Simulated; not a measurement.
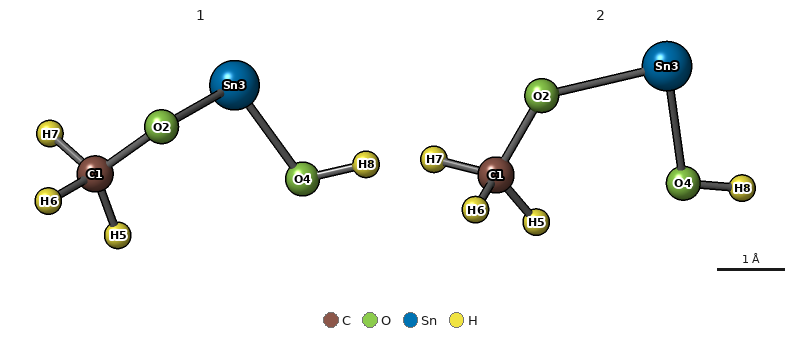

Two geometries of CH₄O₂Sn, drawn at one scale. One is the start of a relaxation, the other its converged end. The picture is a ball-and-stick view, seen at a tilt.

Method: RKS PBE-D4/def2-SVP. Settings: no spin polarisation; force threshold 0.015 eV/Å; at most 40 steps.

Which geometry has the lower energy?

Answer. Structure 2 is the relaxed one. The run was meant to prepare an end point of a later path (torsion) calculation, from a guessed geometry; whether the relaxed structure still is that end point isn't judged here. The energy falls by 30.3 kcal/mol in 11 geometry steps. The largest force component goes from 4.2 to 0.012 eV/Å. The largest move after the best rigid fit is that of Sn3, 0.83 Å. By element the largest moves are Sn 0.83 Å, O 0.65 Å, H 0.60 Å, C 0.11 Å. Some distances before and after: Sn3–O4 1.900 → 2.039 Å, C1–O2 1.342 → 1.413 Å, C1–H6 1.174 → 1.116 Å, O4–H8 1.018 → 0.976 Å. Bond angles that change, for instance: C1–O2–Sn3 105.2° → 125.1°, O2–Sn3–O4 111.9° → 93.7°, Sn3–O4–H8 103.6° → 112.3°. Among other motions, groups turn about O2–Sn3 by about 75°, Sn3–O4 by about 70°, C1–O2 by about 60°.

Timing: the PBE-D4/def2-SVP relaxation behind this (8 atoms in its input) took 42 s (wall time) on one thread of Intel Xeon at 2.7 GHz, with a peak memory of 0.14 GiB. Command: `dft run input.yaml --threads 1 --pin off --max-ram 2048MiB --backend cpu --events-out ev --progress --plain --runs-dir out`. The host was shared, so the time is rough. The program was a development build.
